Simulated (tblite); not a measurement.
## Geometry relaxation, with input and output: C₆H₉OPSi (part 4 of 4)

The same run, continued: C₆H₉OPSi; GFN2-xTB geometry optimisation, gas phase (tblite 0.8.0). It belongs to a series of runs on one base structure; here: H on C replaced by ethynyl.

Geometry of the input (Å):
```
C  2.2238  -0.4345  2.3747
C  1.8310  -0.3579  1.2098
C  1.4050  -0.2613  -0.1557
C  2.2091  -0.5492  -1.1792
Si -0.3338  0.3045  -0.4079
P  -0.8377  2.2949  0.3451
C  -1.5166  -1.0502  0.0643
C  -2.3229  -0.3061  -0.9471
O  -1.1622  -0.2759  -1.7516
H  2.5333  -0.4772  3.3885
H  1.8264  -0.4630  -2.1986
H  3.2307  -0.8930  -0.9783
H  -0.2817  2.3609  1.7197
H  -0.0728  3.2799  -0.4261
H  -1.7887  -0.9179  1.1296
H  -1.1836  -2.0682  -0.2139
H  -3.1652  -0.8784  -1.4054
H  -2.6027  0.6991  -0.5795
```

## Trajectory as extended XYZ, continued
```
18
Properties=species:S:1:pos:R:3:forces:R:3 step=123 energy=-697.97919
C     2.5282   -0.1960    2.2291    0.0020  -0.0120  -0.0120
C     2.0129   -0.2301    1.1440   -0.0050   0.0160   0.0150
C     1.3330   -0.2370   -0.0921    0.0000  -0.0350  -0.0060
C     1.9155   -0.6696   -1.2125   -0.0070   0.0100   0.0190
Si   -0.4471    0.4422   -0.0606   -0.0110  -0.0020   0.0000
P    -0.6792    2.4282    0.9689   -0.0220   0.0070  -0.0060
C    -1.8621   -0.8206    0.2030    0.0250  -0.0070   0.0130
C    -2.1355   -0.5619   -1.2748    0.0010  -0.0050   0.0140
O    -1.1384    0.4134   -1.5747    0.0020   0.0230  -0.0120
H     3.0075   -0.1916    3.1625    0.0060   0.0120  -0.0090
H     1.3851   -0.6611   -2.1490   -0.0110   0.0040   0.0020
H     2.9296   -1.0373   -1.2251    0.0140   0.0040   0.0080
H     0.3291    2.1715    1.8788    0.0150   0.0000  -0.0010
H     0.1759    3.0849    0.0996    0.0110  -0.0220   0.0020
H    -2.6717   -0.5085    0.8542    0.0010  -0.0150  -0.0140
H    -1.5965   -1.8477    0.4259    0.0020   0.0050   0.0050
H    -1.9763   -1.4334   -1.9110   -0.0060  -0.0060  -0.0020
H    -3.1188   -0.1391   -1.4779   -0.0150   0.0220  -0.0160
18
Properties=species:S:1:pos:R:3:forces:R:3 step=126 energy=-697.97982
C     2.5377   -0.1608    2.2225    0.0070  -0.0130  -0.0020
C     2.0202   -0.2069    1.1391   -0.0150   0.0030   0.0070
C     1.3319   -0.2385   -0.0918    0.0000  -0.0170   0.0070
C     1.9065   -0.6940   -1.2069    0.0070   0.0080   0.0040
Si   -0.4474    0.4412   -0.0600    0.0020  -0.0050  -0.0040
P    -0.6820    2.4184    0.9868    0.0090   0.0000  -0.0030
C    -1.8587   -0.8268    0.1915   -0.0060   0.0110   0.0060
C    -2.1352   -0.5518   -1.2828   -0.0070   0.0120  -0.0190
O    -1.1332    0.4218   -1.5767   -0.0230   0.0020   0.0070
H     3.0192   -0.1469    3.1545    0.0110   0.0190  -0.0060
H     1.3674   -0.7086   -2.1391    0.0130   0.0070   0.0160
H     2.9232   -1.0562   -1.2168   -0.0080  -0.0020  -0.0080
H     0.3250    2.1500    1.8953   -0.0040  -0.0030   0.0090
H     0.1822    3.0798    0.1303    0.0000  -0.0150  -0.0130
H    -2.6684   -0.5236    0.8460   -0.0130  -0.0020  -0.0040
H    -1.5946   -1.8554    0.4049    0.0250  -0.0180  -0.0050
H    -1.9854   -1.4161   -1.9318   -0.0020   0.0040   0.0190
H    -3.1170   -0.1194   -1.4766    0.0050   0.0100  -0.0120
18
Properties=species:S:1:pos:R:3:forces:R:3 step=130 energy=-697.98059
C     2.5651   -0.1166    2.2074    0.0110   0.0110   0.0010
C     2.0327   -0.1792    1.1322   -0.0110  -0.0210   0.0170
C     1.3272   -0.2464   -0.0867   -0.0030   0.0100  -0.0010
C     1.8858   -0.7351   -1.1956   -0.0070  -0.0060   0.0080
Si   -0.4492    0.4417   -0.0508   -0.0010   0.0090  -0.0010
P    -0.6919    2.4059    1.0173    0.0210  -0.0180  -0.0020
C    -1.8607   -0.8300    0.1748   -0.0110  -0.0090  -0.0200
C    -2.1266   -0.5340   -1.2986   -0.0070  -0.0110   0.0180
O    -1.1292    0.4491   -1.5699    0.0050   0.0080   0.0050
H     3.0602   -0.0735    3.1310    0.0180   0.0110   0.0080
H     1.3322   -0.7796   -2.1175    0.0060   0.0160  -0.0090
H     2.9008   -1.1007   -1.2106    0.0070  -0.0040  -0.0010
H     0.3057    2.1231    1.9318   -0.0050   0.0040   0.0100
H     0.1824    3.0713    0.1750    0.0050  -0.0030  -0.0120
H    -2.6760   -0.5337    0.8257   -0.0040  -0.0190   0.0010
H    -1.5952   -1.8624    0.3763   -0.0060   0.0330  -0.0130
H    -1.9638   -1.3893   -1.9549   -0.0070  -0.0140  -0.0100
H    -3.1082   -0.1046   -1.4985   -0.0090   0.0020   0.0010
18
Properties=species:S:1:pos:R:3:forces:R:3 step=133 energy=-697.98125
C     2.5783   -0.0826    2.2002    0.0030   0.0220  -0.0060
C     2.0368   -0.1589    1.1302    0.0070  -0.0220   0.0240
C     1.3260   -0.2492   -0.0843   -0.0050   0.0010   0.0120
C     1.8795   -0.7600   -1.1856    0.0090  -0.0020  -0.0020
Si   -0.4498    0.4388   -0.0510   -0.0190  -0.0160   0.0060
P    -0.6881    2.3932    1.0306   -0.0250   0.0130   0.0140
C    -1.8616   -0.8360    0.1607    0.0050   0.0090   0.0140
C    -2.1317   -0.5206   -1.3066   -0.0140  -0.0120  -0.0150
O    -1.1295    0.4607   -1.5693    0.0010  -0.0120  -0.0200
H     3.0779   -0.0199    3.1206    0.0120   0.0050  -0.0030
H     1.3213   -0.8263   -2.1034    0.0070   0.0220  -0.0100
H     2.8969   -1.1191   -1.1993    0.0000  -0.0140   0.0010
H     0.2972    2.0996    1.9545    0.0110   0.0080  -0.0090
H     0.1910    3.0628    0.1969    0.0220  -0.0090   0.0020
H    -2.6764   -0.5568    0.8199    0.0050  -0.0140  -0.0070
H    -1.5860   -1.8682    0.3449   -0.0150   0.0030  -0.0080
H    -1.9794   -1.3705   -1.9745   -0.0020   0.0270   0.0050
H    -3.1110   -0.0807   -1.4962   -0.0020  -0.0090   0.0020
18
Properties=species:S:1:pos:R:3:forces:R:3 step=137 energy=-697.98223
C     2.5812   -0.0668    2.2039    0.0060   0.0100   0.0120
C     2.0309   -0.1613    1.1401    0.0010  -0.0020  -0.0350
C     1.3215   -0.2537   -0.0759   -0.0060  -0.0160   0.0010
C     1.8785   -0.7574   -1.1793    0.0050   0.0220  -0.0010
Si   -0.4566    0.4322   -0.0478    0.0190   0.0170  -0.0060
P    -0.6767    2.3916    1.0311    0.0160   0.0100  -0.0200
C    -1.8666   -0.8415    0.1559   -0.0210  -0.0190  -0.0100
C    -2.1407   -0.5167   -1.3089    0.0130   0.0260   0.0100
O    -1.1325    0.4601   -1.5691    0.0040  -0.0170   0.0120
H     3.0850    0.0034    3.1215    0.0080   0.0040  -0.0020
H     1.3216   -0.8203   -2.0987    0.0080   0.0200   0.0090
H     2.8992   -1.1074   -1.1982   -0.0110  -0.0200   0.0180
H     0.3093    2.0908    1.9524   -0.0010   0.0020  -0.0040
H     0.2145    3.0359    0.1881   -0.0070   0.0020   0.0190
H    -2.6813   -0.5784    0.8199   -0.0200   0.0140   0.0090
H    -1.5840   -1.8728    0.3280   -0.0040  -0.0400  -0.0010
H    -1.9947   -1.3623   -1.9816   -0.0040  -0.0030  -0.0180
H    -3.1174   -0.0692   -1.4929   -0.0060  -0.0090   0.0060
18
Properties=species:S:1:pos:R:3:forces:R:3 step=140 energy=-697.98281
C     2.5925   -0.0405    2.1970   -0.0090  -0.0020  -0.0320
C     2.0358   -0.1520    1.1376    0.0120   0.0070   0.0230
C     1.3184   -0.2583   -0.0726    0.0090  -0.0010  -0.0040
C     1.8738   -0.7722   -1.1724   -0.0110   0.0000   0.0160
Si   -0.4589    0.4310   -0.0457   -0.0040  -0.0070   0.0190
P    -0.6758    2.3871    1.0430    0.0080  -0.0150  -0.0100
C    -1.8715   -0.8464    0.1465    0.0190  -0.0090   0.0080
C    -2.1425   -0.5079   -1.3161   -0.0020  -0.0290   0.0140
O    -1.1328    0.4678   -1.5676    0.0070   0.0170   0.0140
H     3.1063    0.0398    3.1085   -0.0010   0.0050  -0.0090
H     1.3146   -0.8465   -2.0892    0.0070   0.0220  -0.0050
H     2.8928   -1.1272   -1.1870   -0.0080  -0.0090   0.0100
H     0.3046    2.0811    1.9692   -0.0100  -0.0050  -0.0130
H     0.2223    3.0304    0.2082    0.0060   0.0130   0.0040
H    -2.6869   -0.5899    0.8140    0.0050   0.0020  -0.0210
H    -1.5855   -1.8798    0.3091   -0.0240   0.0070  -0.0060
H    -1.9953   -1.3474   -1.9963   -0.0070  -0.0140  -0.0120
H    -3.1206   -0.0627   -1.4978    0.0020   0.0170   0.0050
18
Properties=species:S:1:pos:R:3:forces:R:3 step=144 energy=-697.98372
C     2.6234    0.0308    2.1764   -0.0100  -0.0040  -0.0150
C     2.0473   -0.1218    1.1327    0.0190  -0.0100   0.0170
C     1.3158   -0.2691   -0.0650    0.0170   0.0160   0.0060
C     1.8585   -0.8207   -1.1525   -0.0070  -0.0110   0.0100
Si   -0.4598    0.4229   -0.0376    0.0050  -0.0160  -0.0130
P    -0.6817    2.3657    1.0696   -0.0070   0.0100   0.0090
C    -1.8709   -0.8606    0.1212   -0.0080   0.0050  -0.0120
C    -2.1447   -0.4842   -1.3308    0.0120   0.0140  -0.0250
O    -1.1258    0.4883   -1.5617   -0.0130   0.0010   0.0020
H     3.1493    0.1463    3.0776   -0.0080   0.0030  -0.0240
H     1.2944   -0.9152   -2.0647    0.0020   0.0090   0.0090
H     2.8732   -1.1881   -1.1614    0.0000   0.0070   0.0010
H     0.2798    2.0436    2.0087   -0.0030  -0.0100   0.0020
H     0.2358    3.0160    0.2620    0.0030   0.0050  -0.0070
H    -2.6879   -0.6223    0.7924   -0.0020  -0.0070   0.0090
H    -1.5852   -1.8977    0.2521   -0.0100  -0.0120   0.0180
H    -2.0113   -1.3053   -2.0366   -0.0050  -0.0060   0.0100
H    -3.1189   -0.0223   -1.4941    0.0150   0.0050   0.0020
18
Properties=species:S:1:pos:R:3:forces:R:3 step=147 energy=-697.98394
C     2.6309    0.0427    2.1718   -0.0080   0.0000  -0.0170
C     2.0506   -0.1187    1.1319    0.0130  -0.0040   0.0110
C     1.3141   -0.2709   -0.0615    0.0140  -0.0020  -0.0080
C     1.8505   -0.8302   -1.1483   -0.0030   0.0000   0.0100
Si   -0.4610    0.4214   -0.0332   -0.0030   0.0130  -0.0060
P    -0.6821    2.3626    1.0784    0.0040  -0.0010   0.0000
C    -1.8734   -0.8614    0.1161   -0.0060  -0.0060  -0.0020
C    -2.1401   -0.4808   -1.3366   -0.0040  -0.0030   0.0050
O    -1.1241    0.4957   -1.5581    0.0030  -0.0020  -0.0080
H     3.1619    0.1681    3.0681    0.0010  -0.0010  -0.0040
H     1.2830   -0.9253   -2.0582    0.0020   0.0030   0.0100
H     2.8644   -1.1995   -1.1597    0.0020   0.0050   0.0000
H     0.2776    2.0344    2.0174   -0.0040  -0.0050   0.0020
H     0.2382    3.0129    0.2729   -0.0040  -0.0010   0.0020
H    -2.6922   -0.6229    0.7853   -0.0020  -0.0030  -0.0010
H    -1.5908   -1.8996    0.2479   -0.0080  -0.0020   0.0080
H    -2.0015   -1.3006   -2.0430    0.0000  -0.0010   0.0050
H    -3.1147   -0.0215   -1.5027    0.0020   0.0080  -0.0040
18
Properties=species:S:1:pos:R:3:forces:R:3 step=151 energy=-697.98404
C     2.6392    0.0543    2.1666    0.0010   0.0030  -0.0020
C     2.0537   -0.1131    1.1308    0.0040   0.0010  -0.0010
C     1.3134   -0.2705   -0.0595   -0.0040  -0.0010   0.0060
C     1.8452   -0.8401   -1.1428    0.0030   0.0020  -0.0040
Si   -0.4619    0.4232   -0.0336    0.0020  -0.0070  -0.0010
P    -0.6843    2.3594    1.0861   -0.0030   0.0000   0.0010
C    -1.8742   -0.8618    0.1110    0.0000   0.0050   0.0020
C    -2.1384   -0.4781   -1.3413    0.0010   0.0010   0.0010
O    -1.1217    0.4987   -1.5598    0.0020  -0.0050   0.0010
H     3.1750    0.1851    3.0592    0.0000  -0.0020  -0.0030
H     1.2751   -0.9381   -2.0505    0.0010  -0.0030   0.0000
H     2.8578   -1.2127   -1.1542    0.0040   0.0030  -0.0010
H     0.2730    2.0242    2.0249   -0.0020  -0.0020   0.0020
H     0.2374    3.0146    0.2865    0.0000  -0.0030   0.0010
H    -2.6943   -0.6252    0.7793   -0.0040   0.0040  -0.0020
H    -1.5928   -1.9006    0.2430   -0.0020   0.0060  -0.0030
H    -1.9989   -1.2963   -2.0492   -0.0020  -0.0020   0.0030
H    -3.1119   -0.0168   -1.5083    0.0000   0.0010  -0.0020
```

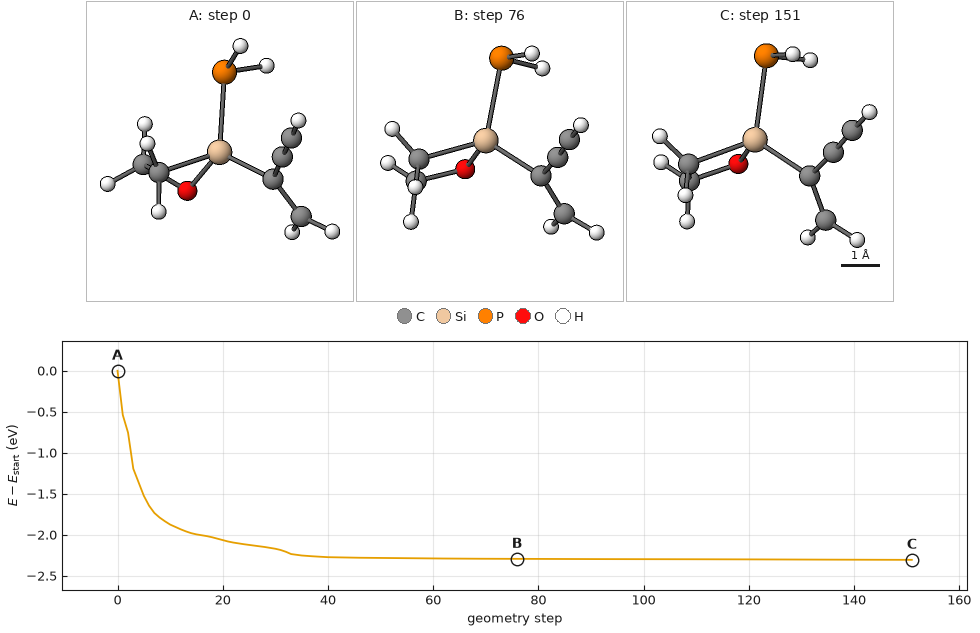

Fig. 1: Frames of the relaxation (ball-and-stick view, seen at a tilt) above the curves, on which the letters mark them (steps are counted from 0).

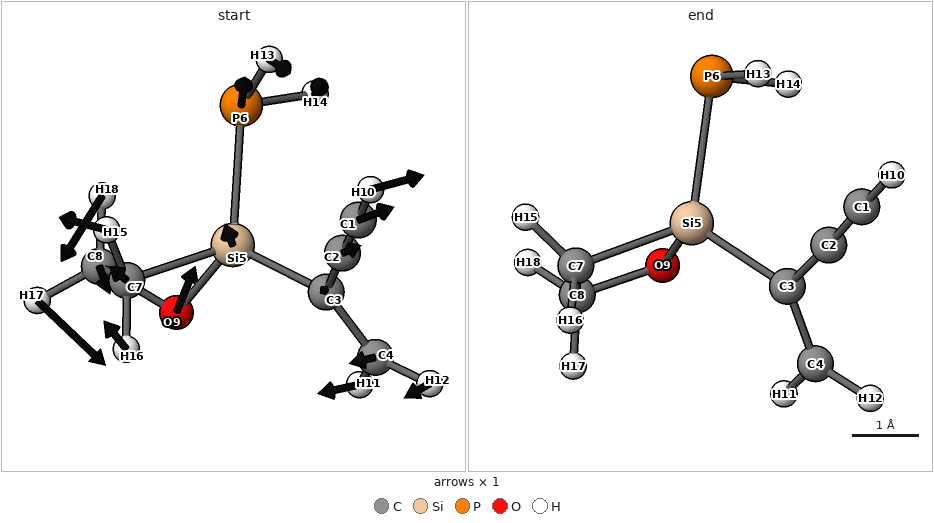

Fig. 2: Before (left) and after (right) the relaxation, at one scale (ball-and-stick view, seen at a tilt). The black arrows give the displacements, at true length. H17 moves most after the best rigid fit: 1.44 Å. By element the largest moves are H 1.44 Å, O 0.80 Å, P 0.77 Å, C 0.66 Å, Si 0.41 Å. Distances before and after: P6–H13 1.484 → 1.382 Å, P6–H14 1.466 → 1.385 Å, Si5–P6 2.187 → 2.248 Å, C3–Si5 1.846 → 1.906 Å. Among the angles that change: Si5–P6–H14 108.1° → 93.1°, C7–C8–O9 87.3° → 101.2°, H13–P6–H14 105.2° → 92.6°. The energy falls by 2.305 eV in 151 geometry steps. Largest force component: 4.7 eV/Å at the start, 0.007 eV/Å at the end. (Atoms are counted from 1 in the order of the input.)

## Summary

- outcome: converged
- total energy: −697.9840 eV
- wall time: 2.5 s
- peak memory: 0.18 GiB

Hardware: one thread of Intel Xeon Platinum 8259CL. The host was shared with other jobs.
